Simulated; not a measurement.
## CH₂NOSn (charge −1): geometry relaxation

- system: CH₂NOSn, charge −1
- method: PBE0/def2-SVP, RKS, core potentials def2-SVP

The geometry comes from this level: PBE0-D4/def2-TZVP.

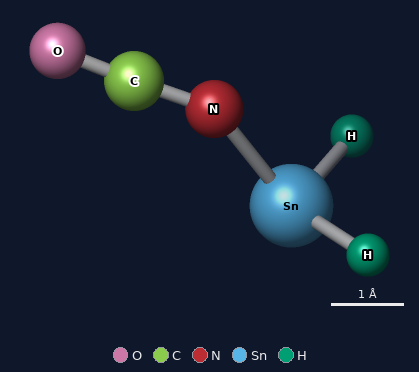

Figure 1. The input geometry (ball-and-stick view, seen at a tilt). Sticks mark near contacts. Bond lengths as drawn: C–N 1.20 Å, C–O 1.17 Å, H–Sn 1.72 Å and N–Sn 2.03 Å.

**The input**
```yaml
basis:
  gaussian: {orbitals: def2-SVP}
crystal:
  periodic: [false, false, false]
  atoms:
    - {symbol: O, position_ang: [1.570300, -2.129800, 1.227400]}
    - {symbol: C, position_ang: [1.069400, -1.201300, 0.724700]}
    - {symbol: "N", position_ang: [0.608600, -0.217300, 0.215700]}
    - {symbol: Sn, position_ang: [-1.068500, 0.526400, -0.649600]}
    - {symbol: H, position_ang: [-0.474600, 1.299100, -2.067100]}
    - {symbol: H, position_ang: [-1.663100, 1.659000, 0.502600]}
total_charge: -1
hamiltonian: {xc: {name: PBE0}}
relax: {}
```

Run on 1 thread of Arm Neoverse V1, 24 GiB of memory available, shared host.

Launched with:
```bash
dft run input.yaml --threads 1 --pin off --max-ram 3480MiB --events-out events.jsonl --progress --plain --runs-dir runs
```

**Output**
```
The last accepted step is kept in runs//last_step.txt (removed where the run ends without a failure and the disk answers)
Functional definition: PBE0
  name "PBE0"
  parameter a = 0.25
  parameter kappa = 0.804
  parameter beta = 0.06672455060314922
  exchange = (1 - a)*pbe_x(kappa = kappa, mu = beta*pi^2/3) + a*exact_x
  correlation = pbe_c(beta = beta)
943 factors; integrals over basis functions are off by at most 3.2e-4 eV
mean field evaluation 1: about -10428.2588 eV, gradient 2.9e1 eV
mean field evaluation 2: about -10424.1867 eV, gradient 5.5e1 eV
mean field evaluation 4: about -10430.2576 eV, gradient 4.0e0 eV
mean field evaluation 8: about -10430.3272 eV, gradient 1.8e-1 eV
mean field evaluation 16: about -10430.3273 eV, gradient 1.8e-5 eV
mean field -10430.32732970 eV, -383.3074594368 hartree, gradient 1.8e-5 eV, S^2 0.000000; 0 other end points of the search recorded, 0 dependent functions left out
the calculation of the forces begins
reference -10430.32735397 eV, -383.3074603285 hartree; 23, 23 occupied and 55, 55 virtual orbitals, 943 factors
relax step   1: F+E_penalty+E_count = -10430.32732970 eV  Δ(F+E_penalty+E_count) = +0.000e0 eV  max|allowed force component| = 3.005e0 eV/Å  Δτ_max = 0.0000 Å  (27 SCF iters, accepted)
these checks for a lower state are left out or cut short: starts, cluster_reference, orbital_swaps, neighbouring_geometries, increment
943 factors; integrals over basis functions are off by at most 3.8e-4 eV
mean field -10430.92155881 eV, -383.3292969538 hartree, gradient 1.2e-5 eV, S^2 0.000000; 0 other end points of the search recorded, 0 dependent functions left out
the calculation of the forces begins
reference -10430.92158216 eV, -383.3292978117 hartree; 23, 23 occupied and 55, 55 virtual orbitals, 943 factors
relax step   2: F+E_penalty+E_count = -10430.92155881 eV  Δ(F+E_penalty+E_count) = -5.942e-1 eV  max|allowed force component| = 9.712e-1 eV/Å  Δτ_max = 0.1946 Å  (31 SCF iters, accepted)
these checks for a lower state are left out or cut short: starts, cluster_reference, orbital_swaps, neighbouring_geometries, increment
943 factors; integrals over basis functions are off by at most 3.7e-4 eV
mean field -10431.01316543 eV, -383.3326634349 hartree, gradient 1.9e-5 eV, S^2 0.000000; 0 other end points of the search recorded, 0 dependent functions left out
the calculation of the forces begins
reference -10431.01318817 eV, -383.3326642704 hartree; 23, 23 occupied and 55, 55 virtual orbitals, 943 factors
relax step   3: F+E_penalty+E_count = -10431.01316543 eV  Δ(F+E_penalty+E_count) = -9.161e-2 eV  max|allowed force component| = 4.731e-1 eV/Å  Δτ_max = 0.1709 Å  (31 SCF iters, accepted)
these checks for a lower state are left out or cut short: starts, cluster_reference, orbital_swaps, neighbouring_geometries, increment
943 factors; integrals over basis functions are off by at most 3.8e-4 eV
mean field evaluation 32: about -10430.9780 eV, gradient 2.2e0 eV
mean field -10431.02873667 eV, -383.3332356674 hartree, gradient 1.7e-5 eV, S^2 0.000000; 0 other end points of the search recorded, 0 dependent functions left out
the calculation of the forces begins
reference -10431.02875956 eV, -383.3332365086 hartree; 23, 23 occupied and 55, 55 virtual orbitals, 943 factors
relax step   4: F+E_penalty+E_count = -10431.02873667 eV  Δ(F+E_penalty+E_count) = -1.557e-2 eV  max|allowed force component| = 1.542e-1 eV/Å  Δτ_max = 0.0453 Å  (31 SCF iters, accepted)
these checks for a lower state are left out or cut short: starts, cluster_reference, orbital_swaps, neighbouring_geometries, increment
943 factors; integrals over basis functions are off by at most 3.8e-4 eV
mean field -10431.03589988 eV, -383.3334989103 hartree, gradient 2.1e-5 eV, S^2 0.000000; 0 other end points of the search recorded, 0 dependent functions left out
the calculation of the forces begins
reference -10431.03592276 eV, -383.3334997512 hartree; 23, 23 occupied and 55, 55 virtual orbitals, 943 factors
relax step   5: F+E_penalty+E_count = -10431.03589988 eV  Δ(F+E_penalty+E_count) = -7.163e-3 eV  max|allowed force component| = 1.254e-1 eV/Å  Δτ_max = 0.0721 Å  (30 SCF iters, accepted)
these checks for a lower state are left out or cut short: starts, cluster_reference, orbital_swaps, neighbouring_geometries, increment
943 factors; integrals over basis functions are off by at most 3.9e-4 eV
mean field -10431.03161700 eV, -383.3333415175 hartree, gradient 1.2e-5 eV, S^2 0.000000; 0 other end points of the search recorded, 0 dependent functions left out
the calculation of the forces begins
reference -10431.03163988 eV, -383.3333423585 hartree; 23, 23 occupied and 55, 55 virtual orbitals, 943 factors
relax step   6: F+E_penalty+E_count = -10431.03161700 eV  Δ(F+E_penalty+E_count) = +4.283e-3 eV  max|allowed force component| = 9.257e-1 eV/Å  Δτ_max = 0.1545 Å  (30 SCF iters, rejected (line search))
these checks for a lower state are left out or cut short: starts, cluster_reference, orbital_swaps, neighbouring_geometries, increment
943 factors; integrals over basis functions are off by at most 3.8e-4 eV
mean field -10431.04194055 eV, -383.3337209009 hartree, gradient 1.9e-5 eV, S^2 0.000000; 0 other end points of the search recorded, 0 dependent functions left out
the calculation of the forces begins
reference -10431.04196344 eV, -383.3337217422 hartree; 23, 23 occupied and 55, 55 virtual orbitals, 943 factors
relax step   7: F+E_penalty+E_count = -10431.04194055 eV  Δ(F+E_penalty+E_count) = -6.041e-3 eV  max|allowed force component| = 2.998e-2 eV/Å  Δτ_max = 0.0771 Å  (30 SCF iters, accepted)
these checks for a lower state are left out or cut short: starts, cluster_reference, orbital_swaps, neighbouring_geometries, increment
943 factors; integrals over basis functions are off by at most 3.8e-4 eV
mean field evaluation 64: about -10431.0438 eV, gradient 4.0e-4 eV
mean field -10431.04379936 eV, -383.3337892111 hartree, gradient 1.9e-5 eV, S^2 0.000000; 0 other end points of the search recorded, 0 dependent functions left out
the calculation of the forces begins
reference -10431.04382222 eV, -383.3337900511 hartree; 23, 23 occupied and 55, 55 virtual orbitals, 943 factors
relax step   8: F+E_penalty+E_count = -10431.04379936 eV  Δ(F+E_penalty+E_count) = -1.859e-3 eV  max|allowed force component| = 1.460e-2 eV/Å  Δτ_max = 0.0619 Å  (30 SCF iters, accepted)
these checks for a lower state are left out or cut short: starts, cluster_reference, orbital_swaps, neighbouring_geometries, increment
943 factors; integrals over basis functions are off by at most 3.8e-4 eV
mean field -10431.04324495 eV, -383.3337688367 hartree, gradient 1.8e-5 eV, S^2 0.000000; 0 other end points of the search recorded, 0 dependent functions left out
the calculation of the forces begins
reference -10431.04326777 eV, -383.3337696754 hartree; 23, 23 occupied and 55, 55 virtual orbitals, 943 factors
relax step   9: F+E_penalty+E_count = -10431.04324495 eV  Δ(F+E_penalty+E_count) = +5.544e-4 eV  max|allowed force component| = 2.076e-1 eV/Å  Δτ_max = 0.0185 Å  (31 SCF iters, rejected (line search))
these checks for a lower state are left out or cut short: starts, cluster_reference, orbital_swaps, neighbouring_geometries, increment
943 factors; integrals over basis functions are off by at most 3.8e-4 eV
mean field -10431.04387454 eV, -383.3337919738 hartree, gradient 1.9e-5 eV, S^2 0.000000; 0 other end points of the search recorded, 0 dependent functions left out
the calculation of the forces begins
reference -10431.04389737 eV, -383.3337928128 hartree; 23, 23 occupied and 55, 55 virtual orbitals, 943 factors
relax step  10: F+E_penalty+E_count = -10431.04387454 eV  Δ(F+E_penalty+E_count) = -7.518e-5 eV  max|allowed force component| = 1.367e-2 eV/Å  Δτ_max = 0.0090 Å  (32 SCF iters, accepted)
these checks for a lower state are left out or cut short: starts, cluster_reference, orbital_swaps, neighbouring_geometries, increment
943 factors; integrals over basis functions are off by at most 3.8e-4 eV
mean field -10431.04389152 eV, -383.3337925977 hartree, gradient 1.8e-5 eV, S^2 0.000000; 0 other end points of the search recorded, 0 dependent functions left out
the calculation of the forces begins
reference -10431.04391433 eV, -383.3337934360 hartree; 23, 23 occupied and 55, 55 virtual orbitals, 943 factors
relax step  11: F+E_penalty+E_count = -10431.04389152 eV  Δ(F+E_penalty+E_count) = -1.698e-5 eV  max|allowed force component| = 6.786e-2 eV/Å  Δτ_max = 0.0332 Å  (31 SCF iters, accepted)
these checks for a lower state are left out or cut short: starts, cluster_reference, orbital_swaps, neighbouring_geometries, increment
943 factors; integrals over basis functions are off by at most 3.8e-4 eV
mean field -10431.04400847 eV, -383.3337968958 hartree, gradient 1.9e-5 eV, S^2 0.000000; 0 other end points of the search recorded, 0 dependent functions left out
the calculation of the forces begins
reference -10431.04403128 eV, -383.3337977339 hartree; 23, 23 occupied and 55, 55 virtual orbitals, 943 factors
relax step  12: F+E_penalty+E_count = -10431.04400847 eV  Δ(F+E_penalty+E_count) = -1.170e-4 eV  max|allowed force component| = 1.480e-3 eV/Å  Δτ_max = 0.0092 Å  (32 SCF iters, accepted)
943 factors; integrals over basis functions are off by at most 3.8e-4 eV
mean field evaluation 96: about -10431.0440 eV, gradient 1.9e-5 eV
```

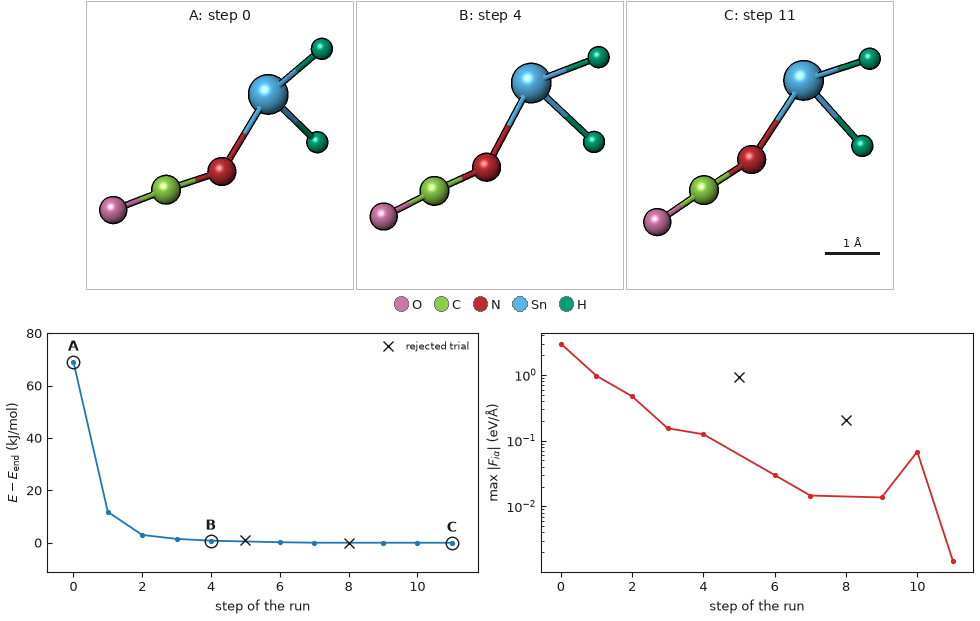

Figure 2. Frames of the relaxation (ball-and-stick view, seen at a tilt) above the curves, on which the letters mark them (the first geometry is step 0 here and step 1 in the log).

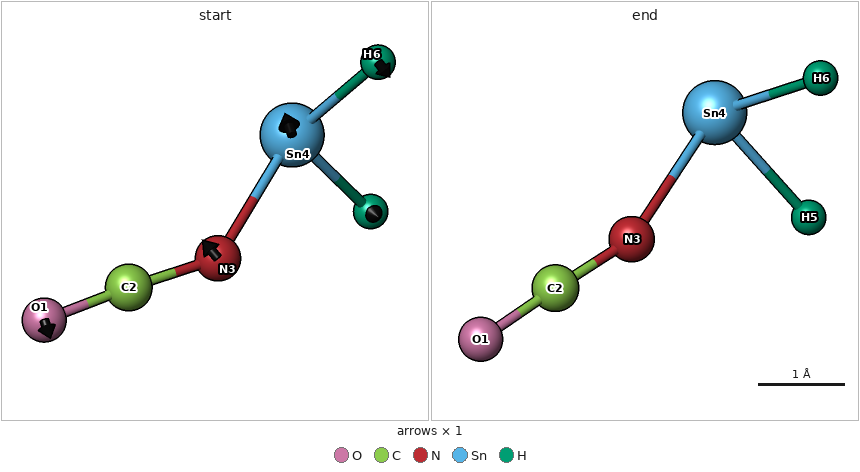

Figure 3. Before (left) and after (right) the relaxation, at one scale (ball-and-stick view, seen at a tilt). The black arrows give the displacements, at true length. The atom that moves furthest after the best rigid fit is Sn4 (0.34 Å). Largest moves by element: Sn 0.34 Å, N 0.30 Å, O 0.25 Å, H 0.24 Å, C 0.04 Å. Among the contacts that change: N3–Sn4 2.028 → 2.187 Å, Sn4–H5 1.720 → 1.803 Å, O1–C2 1.169 → 1.197 Å, C2–N3 1.200 → 1.190 Å. Among the angles that change: H5–Sn4–H6 112.0° → 91.0°, C2–N3–Sn4 143.1° → 157.7°, N3–Sn4–H6 104.0° → 92.9°. After 11 geometry steps the energy has fallen by 69.1 kJ/mol. The largest force component goes from 3 to 0.0015 eV/Å. The line search rejected the trial steps at points 5, 8 (counted from 0) and went back. (Atoms are counted from 1 in the order of the input.)

```
mean field -10431.04400847 eV, -383.3337968958 hartree, gradient 1.9e-5 eV, S^2 0.000000; 1 other end points of the search recorded, 0 dependent functions left out
the calculation of the forces begins
reference -10431.04403128 eV, -383.3337977339 hartree; 23, 23 occupied and 55, 55 virtual orbitals, 943 factors
Total energy: -10431.04403128 eV, -383.3337977339 hartree
Atom 0 at     1.809277    -2.041736     1.244794 Å, force    -0.001413     0.000161    -0.000502 eV/Å
Atom 1 at     1.082805    -1.235283     0.739774 Å, force     0.001480    -0.000451    -0.000217 eV/Å
Atom 2 at     0.384398    -0.408808     0.245041 Å, force    -0.000642     0.001012     0.000178 eV/Å
Atom 3 at    -1.366724     0.415498    -0.774053 Å, force     0.000983    -0.000794     0.000785 eV/Å
Atom 4 at    -0.360971     1.416520    -1.886697 Å, force     0.000314    -0.000251    -0.000588 eV/Å
Atom 5 at    -1.506685     1.789909     0.384841 Å, force    -0.000721     0.000323     0.000343 eV/Å
Dipole moment:    -0.503009     0.110824    -0.273060 e Å
```

**Trajectory as extended XYZ (Å, eV, eV/Å), 12 frames, from step=1 to step=12**
```
6
Properties=species:S:1:pos:R:3:forces:R:3 step=1 energy=-10430.32733
O     1.5703   -2.1298    1.2274    0.8996  -1.8298   0.9447
C     1.0694   -1.2013    0.7247   -0.8630   2.3323  -1.0942
N     0.6086   -0.2173    0.2157    1.8608  -0.8242   1.0879
Sn   -1.0685    0.5264   -0.6496   -3.0050  -1.6960  -1.1679
H    -0.4746    1.2991   -2.0671    0.6823   0.9682  -0.1735
H    -1.6631    1.6590    0.5026    0.4253   1.0494   0.4029
6
Properties=species:S:1:pos:R:3:forces:R:3 step=2 energy=-10430.92156
O     1.5942   -2.1357    1.2372    0.2573  -0.4487   0.2515
C     1.0829   -1.1921    0.7299   -0.0614   0.3672  -0.1548
N     0.6114   -0.2184    0.2251    0.4357  -0.0423   0.2278
Sn   -1.2069    0.3990   -0.6994   -0.9712  -0.1434  -0.4259
H    -0.4348    1.3654   -2.0342    0.0332   0.1811   0.3514
H    -1.6048    1.7180    0.4952    0.3064   0.0861  -0.2500
6
Properties=species:S:1:pos:R:3:forces:R:3 step=3 energy=-10431.01317
O     1.6399   -2.1325    1.2519    0.0796  -0.0448   0.0574
C     1.0942   -1.2032    0.7383   -0.0495   0.1294  -0.0868
N     0.5865   -0.2480    0.2284    0.0478  -0.2154   0.0928
Sn   -1.3008    0.3170   -0.7323    0.0719   0.4731  -0.0456
H    -0.4655    1.4446   -1.8898   -0.0678  -0.1769  -0.0188
H    -1.5122    1.7582    0.3573   -0.0819  -0.1654   0.0009
6
Properties=species:S:1:pos:R:3:forces:R:3 step=4 energy=-10431.02874
O     1.6609   -2.1409    1.2595    0.0504  -0.0254   0.0366
C     1.1024   -1.2185    0.7454   -0.0597   0.1542  -0.0932
N     0.5834   -0.2695    0.2360   -0.0391  -0.1141   0.0339
Sn   -1.2943    0.3616   -0.7364   -0.0077   0.0425  -0.0109
H    -0.4678    1.4398   -1.9259    0.0320  -0.0310   0.0211
H    -1.5424    1.7635    0.3750    0.0241  -0.0262   0.0125
6
Properties=species:S:1:pos:R:3:forces:R:3 step=5 energy=-10431.03590
O     1.7052   -2.1128    1.2662    0.0912  -0.1237   0.0766
C     1.0968   -1.2279    0.7442    0.0356   0.0184   0.0017
N     0.5288   -0.3161    0.2294   -0.1254   0.1247  -0.0788
Sn   -1.3110    0.3779   -0.7466   -0.0699   0.0266  -0.0327
H    -0.4450    1.4426   -1.9180    0.0391  -0.0233   0.0174
H    -1.5326    1.7725    0.3785    0.0294  -0.0227   0.0158
6
Properties=species:S:1:pos:R:3:forces:R:3 step=6 energy=-10431.03162 accepted=F
O     1.8035   -2.0521    1.2744   -0.5118   0.5309  -0.3717
C     1.0848   -1.2437    0.7422   -0.2164   0.3966  -0.1966
N     0.4022   -0.4039    0.2183    0.7664  -0.9257   0.5832
Sn   -1.3630    0.4141   -0.7757   -0.0291   0.0622  -0.0328
H    -0.3814    1.4369   -1.8994   -0.0168  -0.0354   0.0384
H    -1.5039    1.7847    0.3939    0.0076  -0.0287  -0.0205
6
Properties=species:S:1:pos:R:3:forces:R:3 step=7 energy=-10431.04194
O     1.7519   -2.0802    1.2662    0.0159  -0.0213   0.0115
C     1.0904   -1.2325    0.7423    0.0138   0.0270  -0.0043
N     0.4651   -0.3596    0.2264   -0.0246   0.0004  -0.0059
Sn   -1.3387    0.3950   -0.7612   -0.0292   0.0300  -0.0170
H    -0.4098    1.4361   -1.9062    0.0120  -0.0188   0.0155
H    -1.5168    1.7773    0.3863    0.0120  -0.0172   0.0002
6
Properties=species:S:1:pos:R:3:forces:R:3 step=8 energy=-10431.04380
O     1.7888   -2.0548    1.2571   -0.0046   0.0121  -0.0069
C     1.0863   -1.2345    0.7407    0.0099  -0.0137   0.0082
N     0.4139   -0.3937    0.2333   -0.0146   0.0090  -0.0060
Sn   -1.3584    0.4098   -0.7706    0.0004  -0.0009   0.0004
H    -0.3795    1.4251   -1.8945    0.0040  -0.0033   0.0045
H    -1.5091    1.7842    0.3878    0.0049  -0.0032  -0.0002
6
Properties=species:S:1:pos:R:3:forces:R:3 step=9 energy=-10431.04325 accepted=F
O     1.8011   -2.0432    1.2496    0.0947  -0.1800   0.1031
C     1.0797   -1.2384    0.7411   -0.0535   0.2076  -0.1108
N     0.3984   -0.4018    0.2383   -0.0226  -0.0294   0.0152
Sn   -1.3606    0.4119   -0.7717   -0.0272   0.0066  -0.0101
H    -0.3697    1.4210   -1.8906    0.0056  -0.0022   0.0027
H    -1.5067    1.7866    0.3869    0.0031  -0.0026  -0.0001
6
Properties=species:S:1:pos:R:3:forces:R:3 step=10 energy=-10431.04387
O     1.7928   -2.0493    1.2538    0.0013   0.0030  -0.0001
C     1.0841   -1.2330    0.7398    0.0060  -0.0073   0.0018
N     0.4053   -0.3960    0.2348   -0.0086  -0.0046  -0.0017
Sn   -1.3623    0.4095   -0.7725    0.0117   0.0137   0.0055
H    -0.3736    1.4221   -1.8899   -0.0022  -0.0036  -0.0050
H    -1.5042    1.7829    0.3877   -0.0082  -0.0012  -0.0005
6
Properties=species:S:1:pos:R:3:forces:R:3 step=11 energy=-10431.04389
O     1.8137   -2.0372    1.2481   -0.0414   0.0313  -0.0219
C     1.0817   -1.2368    0.7401   -0.0136   0.0401  -0.0234
N     0.3790   -0.4152    0.2413    0.0587  -0.0679   0.0447
Sn   -1.3682    0.4183   -0.7757   -0.0067  -0.0068  -0.0034
H    -0.3598    1.4179   -1.8877    0.0012   0.0001   0.0049
H    -1.5042    1.7890    0.3878    0.0019   0.0032  -0.0009
6
Properties=species:S:1:pos:R:3:forces:R:3 step=12 energy=-10431.04401
O     1.8093   -2.0417    1.2448   -0.0014   0.0002  -0.0005
C     1.0828   -1.2353    0.7398    0.0015  -0.0005  -0.0002
N     0.3844   -0.4088    0.2450   -0.0006   0.0010   0.0002
Sn   -1.3667    0.4155   -0.7741    0.0010  -0.0008   0.0008
H    -0.3610    1.4165   -1.8867    0.0003  -0.0003  -0.0006
H    -1.5067    1.7899    0.3848   -0.0007   0.0003   0.0003
```

**Results in brief**

| quantity | value |
| --- | --- |
| outcome | converged |
| total energy | −383.333798 hartree |
| basis functions | 78 |
| largest force | 0.002 eV/Å |
| SCF solution under orbital rotations | stable |
| wall time | 47 s |
| peak memory | 0.16 GiB |
